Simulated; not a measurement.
# F + FLi (LiF2) radical: an exchange reaction of three atoms

How does the energy of F + FLi (the system F + FLi), spin multiplicity 2 change over two coordinates at once? A grid of runs gives the map.

Method: UKS wB97X-V/def2-TZVPD; program: unnamed code.

**1. Reference: F radical by itself**

Input file input.yaml:

```yaml
crystal:
  periodic: [false, false, false]
  atoms:
    - { symbol: F, position_ang: [0.0, 0.0, 0.0] }
magnetization:
  spin_polarized: true
  initial_magnetization: 1
basis:
  gaussian: { orbitals: def2-TZVPD }
hamiltonian:
  xc: { name: wB97X-V }
```

Command:

```console
$ dft run input.yaml --threads 1 --pin off --max-ram 2560MiB --backend cpu --events-out ev --progress --plain --runs-dir out
```

Log:

```text
Warning: RAYON_NUM_THREADS=1 ignored (pool sized by the plan → 1); use --threads N
Engine: dft, aarch64-unknown-linux-gnu
Functional definition: wB97X-V
  parameter omega = 0.3/bohr
  parameter cx = 0.167
  parameter cx1 = 0.603
  parameter cx2 = 1.194
  parameter css0 = 0.556
  parameter css1 = -0.257
  parameter cos0 = 1.219
  parameter cos1 = -1.850
  parameter b = 6.0
  parameter c = 0.01
  exchange = spin_sum(e_x_unif_sr(omega)*poly(b97_u_x, 1 - cx, cx1, cx2)) + cx*exact_x_sr(omega) + exact_x_lr(omega)
  correlation = spin_sum(e_c_pw_same_spin*poly(b97_u_same, css0, css1))
      + integral(e_c_pw_opposite_spin*poly(b97_u_opposite, cos0, cos1)) + vv10(b, c)
197 factors; their error is unknown
52 factors; integrals over basis functions are off by at most 4.8e-5 eV
mean field evaluation 1: about -2713.8533 eV, gradient 6.1e0 eV
mean field evaluation 2: about -2713.9240 eV, gradient 1.2e0 eV
mean field evaluation 4: about -2713.9286 eV, gradient 6.8e-2 eV
mean field evaluation 8: about -2713.9336 eV, gradient 2.2e-3 eV
mean field -2713.93355163 eV, -99.7352184521 hartree, gradient 4.6e-5 eV, S^2 0.751637; 0 other end points of the search recorded, 0 dependent functions left out
reference -2713.93355004 eV, -99.7352183936 hartree; 5, 4 occupied and 35, 36 virtual orbitals, 197 factors
Total energy: -2713.93355004 eV, -99.7352183936 hartree
```

Run time: 0.72 s. Hardware: 1 thread of Arm Neoverse V1, shared host; peak memory 0.084 GiB.

**2. Reference: LiF by itself**

Input file input.yaml:

```yaml
crystal:
  periodic: [false, false, false]
  atoms:
    - { symbol: F, position_ang: [0.0, 0.0, 0.0] }
    - { symbol: Li, position_ang: [1.88, 0.0, 0.0] }
basis:
  gaussian: { orbitals: def2-TZVPD }
hamiltonian:
  xc: { name: wB97X-V }
output:
  forces: true
relax:
  f_tol: 0.003
  max_steps: 120
```

Command:

```console
$ dft run input.yaml --threads 1 --pin off --max-ram 2560MiB --backend cpu --events-out ev --progress --plain --runs-dir out
```

Log, cut to the lines that bear on the results:

```text
Warning: RAYON_NUM_THREADS=1 ignored (pool sized by the plan → 1); use --threads N
[...]
Functional definition: wB97X-V
[...]
      + integral(e_c_pw_opposite_spin*poly(b97_u_opposite, cos0, cos1)) + vv10(b, c)
362 factors; their error is unknown
147 factors; integrals over basis functions are off by at most 9.5e-6 eV
[...]
mean field -2922.85383544 eV, -107.4128972709 hartree, gradient 3.1e-5 eV, S^2 0.000000; 0 other end points of the search recorded, 0 dependent functions left out
[...]
reference -2922.85383369 eV, -107.4128972065 hartree; 6, 6 occupied and 51, 51 virtual orbitals, 362 factors
relax step   1: F+E_penalty+E_count = -2922.85383544 eV  Δ(F+E_penalty+E_count) = +0.000e0 eV  max|allowed force component| = 2.246e0 eV/Å  Δτ_max = 0.0000 Å  (24 SCF iters, accepted)
[...]
relax step   4: F+E_penalty+E_count = -2923.28380382 eV  Δ(F+E_penalty+E_count) = -6.499e-2 eV  max|allowed force component| = 1.606e-2 eV/Å  Δτ_max = 0.0437 Å  (27 SCF iters, accepted)
[...]
relax step   5: F+E_penalty+E_count = -2923.28381236 eV  Δ(F+E_penalty+E_count) = -8.540e-6 eV  max|allowed force component| = 1.486e-3 eV/Å  Δτ_max = 0.0005 Å  (19 SCF iters, accepted)
362 factors; their error is unknown
147 factors; integrals over basis functions are off by at most 7.3e-6 eV
mean field -2923.28381236 eV, -107.4286986312 hartree, gradient 2.3e-5 eV, S^2 0.000000; 1 other end points of the search recorded, 0 dependent functions left out
[...]
reference -2923.28381067 eV, -107.4286985690 hartree; 6, 6 occupied and 51, 51 virtual orbitals, 362 factors
Total energy: -2923.28381067 eV, -107.4286985690 hartree
Atom 0 at     0.150977    -0.000000     0.000000 Å, force     0.001486    -0.000000    -0.000000 eV/Å
Atom 1 at     1.729023     0.000000    -0.000000 Å, force    -0.001486     0.000000    -0.000000 eV/Å
Dipole moment:     1.316903     0.000000     0.000000 e Å
```

Run time: 11 s. Hardware: 1 thread of Arm Neoverse V1, shared host; peak memory 0.12 GiB.

The steps of the relaxation:

| step | energy from step 1 (eV) | largest force component (eV/Å) |
| --- | --- | --- |
| 1 | 0.0000 | 2.2455 |
| 2 | -0.3310 | 1.3994 |
| 3 | -0.3650 | 1.6226 |
| 4 | -0.4300 | 0.0161 |
| 5 | -0.4300 | 0.0015 |

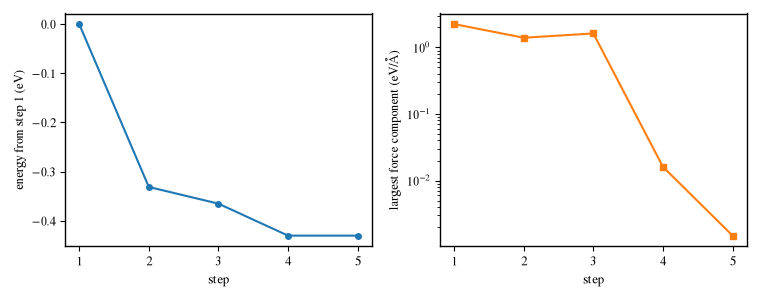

Energy and force, step by step.

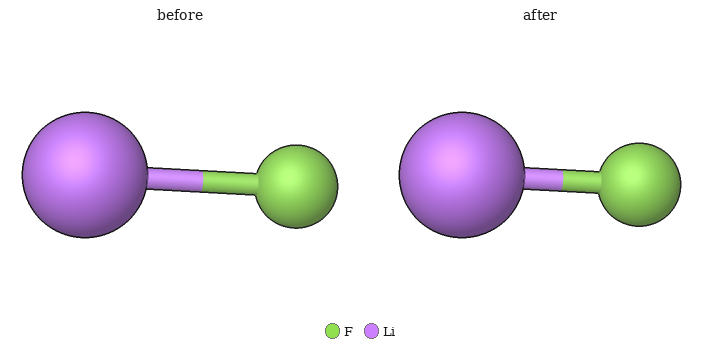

The geometry before (left) and after (right).

The bond:

```csv
bond,before (Å),after (Å),change (Å)
F1–Li2,1.880,1.578,-0.302
```

**3. The grid**

- distance F1–F2: 9 values from 0.960 to 2.560 Å
- distance F2–Li3: 9 values from 1.504 to 3.104 Å

Nothing else is relaxed (the angle F1–F2–Li3 is fixed at 180 degrees). Energies count from F far from the relaxed FLi (each part in its own basis).

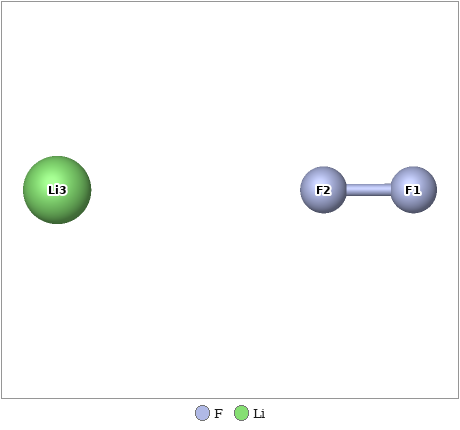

The geometry at distance F1–F2 = 0.960 Å, distance F2–Li3 = 2.849 Å.

Below, 3 of the grid's runs; all are launched alike.

**4. Grid point distance F1–F2 = 2.061 Å, distance F2–Li3 = 1.611 Å**

Input file input.yaml:

```yaml
crystal:
  periodic: [false, false, false]
  atoms:
    - { symbol: F, position_ang: [-2.061, 0.0, 0.0] }
    - { symbol: F, position_ang: [0.0, 0.0, 0.0] }
    - { symbol: Li, position_ang: [1.611, 0.0, 0.0] }
magnetization:
  spin_polarized: true
  initial_magnetization: 1
basis:
  gaussian: { orbitals: def2-TZVPD }
hamiltonian:
  xc: { name: wB97X-V }
output:
  forces: true
```

Command:

```console
$ dft run input.yaml --threads 1 --pin off --max-ram 2560MiB --backend cpu --events-out ev --progress --plain --runs-dir out
```

Log, cut to the lines that bear on the results:

```text
Warning: RAYON_NUM_THREADS=1 ignored (pool sized by the plan → 1); use --threads N
[...]
Functional definition: wB97X-V
[...]
      + integral(e_c_pw_opposite_spin*poly(b97_u_opposite, cos0, cos1)) + vv10(b, c)
559 factors; their error is unknown
189 factors; integrals over basis functions are off by at most 3.4e-5 eV
[...]
mean field -5637.51156773 eV, -207.1747288716 hartree, gradient 4.3e-5 eV, S^2 0.753227; 1 other end points of the search recorded, 0 dependent functions left out
[...]
reference -5637.51156554 eV, -207.1747287912 hartree; 11, 10 occupied and 86, 87 virtual orbitals, 559 factors
Total energy: -5637.51156554 eV, -207.1747287912 hartree
Atom 0 at    -2.061000     0.000000     0.000000 Å, force     0.066928    -0.000000    -0.000000 eV/Å
Atom 1 at     0.000000     0.000000     0.000000 Å, force     0.213999    -0.000000     0.000000 eV/Å
Atom 2 at     1.611000     0.000000     0.000000 Å, force    -0.280928     0.000000    -0.000000 eV/Å
Dipole moment:     1.668216    -0.000000     0.000000 e Å
```

Run time: 19 s. Hardware: 1 thread of Arm Neoverse V1, shared host; peak memory 0.27 GiB.

On the map this point reads −7 kcal/mol.

**5. Point distance F1–F2 = 0.960 Å, distance F2–Li3 = 2.849 Å**

Input file input.yaml:

```yaml
crystal:
  periodic: [false, false, false]
  atoms:
    - { symbol: F, position_ang: [-0.96, 0.0, 0.0] }
    - { symbol: F, position_ang: [0.0, 0.0, 0.0] }
    - { symbol: Li, position_ang: [2.849, 0.0, 0.0] }
magnetization:
  spin_polarized: true
  initial_magnetization: 1
basis:
  gaussian: { orbitals: def2-TZVPD }
hamiltonian:
  xc: { name: wB97X-V }
output:
  forces: true
```

Command:

```console
$ dft run input.yaml --threads 1 --pin off --max-ram 2560MiB --backend cpu --events-out ev --progress --plain --runs-dir out
```

Log, cut to the lines that bear on the results:

```text
Warning: RAYON_NUM_THREADS=1 ignored (pool sized by the plan → 1); use --threads N
[...]
Functional definition: wB97X-V
[...]
      + integral(e_c_pw_opposite_spin*poly(b97_u_opposite, cos0, cos1)) + vv10(b, c)
559 factors; their error is unknown
189 factors; integrals over basis functions are off by at most 5.6e-5 eV
[...]
mean field -5623.07163888 eV, -206.6440712740 hartree, gradient 6.6e-6 eV, S^2 0.750067; 0 other end points of the search recorded, 0 dependent functions left out
[...]
reference -5623.07164029 eV, -206.6440713257 hartree; 11, 10 occupied and 86, 87 virtual orbitals, 559 factors
Total energy: -5623.07164029 eV, -206.6440713257 hartree
Atom 0 at    -0.960000     0.000000     0.000000 Å, force   -73.891120    -0.000000    -0.000000 eV/Å
Atom 1 at     0.000000     0.000000     0.000000 Å, force    73.779117    -0.000000     0.000000 eV/Å
Atom 2 at     2.849000     0.000000     0.000000 Å, force     0.112003     0.000000    -0.000000 eV/Å
Dipole moment:    -0.294027    -0.000000     0.000000 e Å
```

Run time: 12 s. Hardware: 1 thread of Arm Neoverse V1, shared host; peak memory 0.23 GiB.

Energy on the map's scale: 326 kcal/mol.

**6. Grid point distance F1–F2 = 1.407 Å, distance F2–Li3 = 2.154 Å**

Input file input.yaml:

```yaml
crystal:
  periodic: [false, false, false]
  atoms:
    - { symbol: F, position_ang: [-1.407, 0.0, 0.0] }
    - { symbol: F, position_ang: [0.0, 0.0, 0.0] }
    - { symbol: Li, position_ang: [2.154, 0.0, 0.0] }
magnetization:
  spin_polarized: true
  initial_magnetization: 1
basis:
  gaussian: { orbitals: def2-TZVPD }
hamiltonian:
  xc: { name: wB97X-V }
output:
  forces: true
```

Command:

```console
$ dft run input.yaml --threads 1 --pin off --max-ram 2560MiB --backend cpu --events-out ev --progress --plain --runs-dir out
```

Log, cut to the lines that bear on the results:

```text
Warning: RAYON_NUM_THREADS=1 ignored (pool sized by the plan → 1); use --threads N
[...]
Functional definition: wB97X-V
[...]
      + integral(e_c_pw_opposite_spin*poly(b97_u_opposite, cos0, cos1)) + vv10(b, c)
559 factors; their error is unknown
189 factors; integrals over basis functions are off by at most 3.1e-5 eV
[...]
mean field -5634.01486540 eV, -207.0462274310 hartree, gradient 2.3e-5 eV, S^2 0.754412; 2 other end points of the search recorded, 0 dependent functions left out
[...]
reference -5634.01486662 eV, -207.0462274758 hartree; 11, 10 occupied and 86, 87 virtual orbitals, 559 factors
Total energy: -5634.01486662 eV, -207.0462274758 hartree
Atom 0 at    -1.407000     0.000000     0.000000 Å, force   -12.993961    -0.000000     0.000000 eV/Å
Atom 1 at     0.000000     0.000000     0.000000 Å, force    14.462597     0.000000     0.000000 eV/Å
Atom 2 at     2.154000     0.000000     0.000000 Å, force    -1.468636     0.000000     0.000000 eV/Å
Dipole moment:     2.019192     0.000000     0.000000 e Å
```

It took 10 s on 1 thread of Arm Neoverse V1, shared host; peak memory 0.23 GiB.

That is 74 kcal/mol from the zero.

**7. All points together**

81 points were computed. Energies in kcal/mol, from F far from the relaxed FLi (each part in its own basis):

```csv
"distance F2–Li3 (Å) ↓, distance F1–F2 (Å) →",0.960,1.067,1.224,1.407,1.610,1.828,2.061,2.305,2.560
3.104,326,194,115,93,68,55,55,59,63
2.849,326,195,115,90,60,47,46,50,53
2.605,327,195,116,86,51,37,37,40,43
2.372,328,196,117,81,41,27,26,29,32
2.154,328,197,118,74,31,17,15,18,20
1.951,329,199,120,67,21,7,5,7,9
1.768,332,202,124,61,14,−1,−3,−1,0
1.611,336,207,130,59,11,−4,−7,−5,−4
1.504,342,213,137,62,13,−3,−6,−4,−3
```

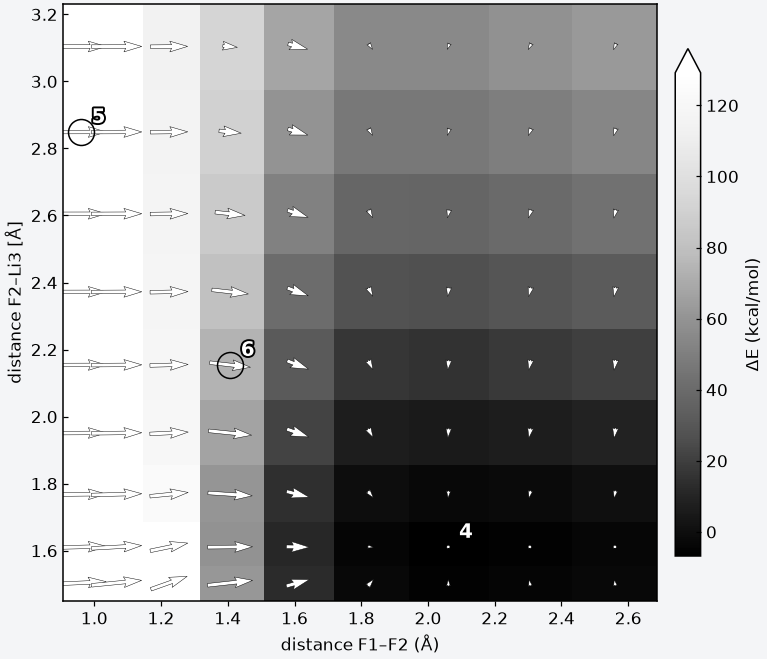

The map; numbers mark the steps of this session that print a point's run. The picture shows one coloured cell a grid point, arrows along the force (downhill), longer where it is stronger, one colour for all values above the top of the scale.

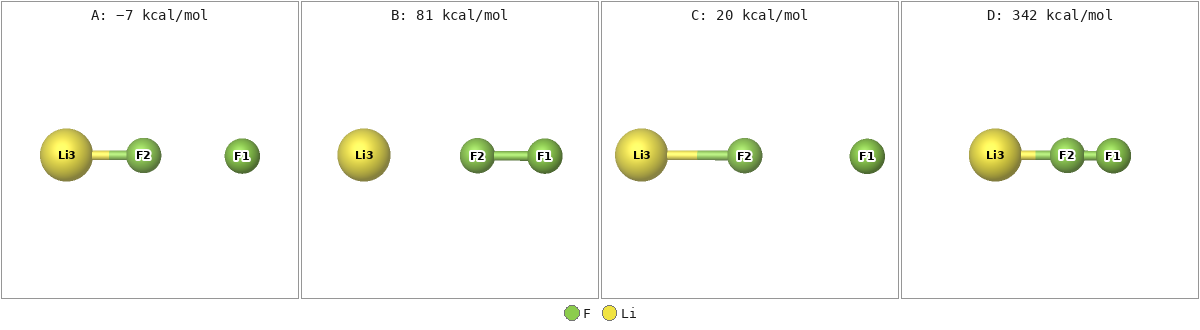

Structures on the grid, at one scale: A at distance F1–F2 = 2.061 Å, distance F2–Li3 = 1.611 Å; B at distance F1–F2 = 1.407 Å, distance F2–Li3 = 2.372 Å; C at distance F1–F2 = 2.560 Å, distance F2–Li3 = 2.154 Å; D at distance F1–F2 = 0.960 Å, distance F2–Li3 = 1.504 Å.

The dipole moment (D) at each point:

```tsv
distance F2–Li3 (Å) ↓, distance F1–F2 (Å) →	0.960	1.067	1.224	1.407	1.610	1.828	2.061	2.305	2.560
3.104	1.0	0.9	0.5	4.9	16.3	16.9	16.8	16.3	15.7
2.849	1.4	1.3	0.8	6.4	15.0	15.4	15.2	14.7	14.1
2.605	1.9	1.7	1.2	7.8	13.8	14.0	13.7	13.2	12.5
2.372	2.4	2.2	1.6	9.0	12.7	12.7	12.3	11.7	11.1
2.154	2.8	2.7	2.0	9.7	11.5	11.4	11.0	10.4	9.9
1.951	3.2	3.2	2.4	9.7	10.5	10.3	9.8	9.3	8.8
1.768	3.5	3.5	2.9	9.3	9.6	9.3	8.8	8.3	7.9
1.611	3.7	3.7	3.2	8.8	8.8	8.5	8.0	7.5	7.1
1.504	3.8	3.8	3.5	8.4	8.3	8.0	7.5	7.0	6.6
```

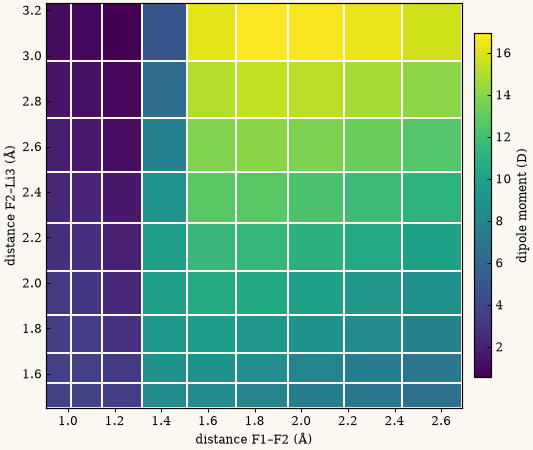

The dipole moment over the grid. Drawn: one coloured cell a grid point.

**8. What came out**

```
               quantity                                                                                                                                               value
           lowest point                                                                                    distance F1–F2 = 2.061 Å, distance F2–Li3 = 1.611 Å, −7 kcal/mol
 highest computed point                                                                  distance F1–F2 = 0.960 Å, distance F2–Li3 = 1.504 Å, 349 kcal/mol above the lowest
      dipole moment (D)  0.5 at distance F1–F2 = 1.224 Å, distance F2–Li3 = 3.104 Å to 16.9 at distance F1–F2 = 1.828 Å, distance F2–Li3 = 3.104 Å; 8.0 at the lowest point
time for the whole task                                                                                                                     19 min on 1 thread, shared host
```

**Reading.** The lowest computed point is at distance F1–F2 = 2.061 Å, distance F2–Li3 = 1.611 Å, −7 kcal/mol from F far from the relaxed FLi (each part in its own basis). The highest computed point, distance F1–F2 = 0.960 Å, distance F2–Li3 = 1.504 Å, lies 349 kcal/mol above the lowest. Between some neighbouring points the energy changes steeply; a change of electronic state there was not ruled out.
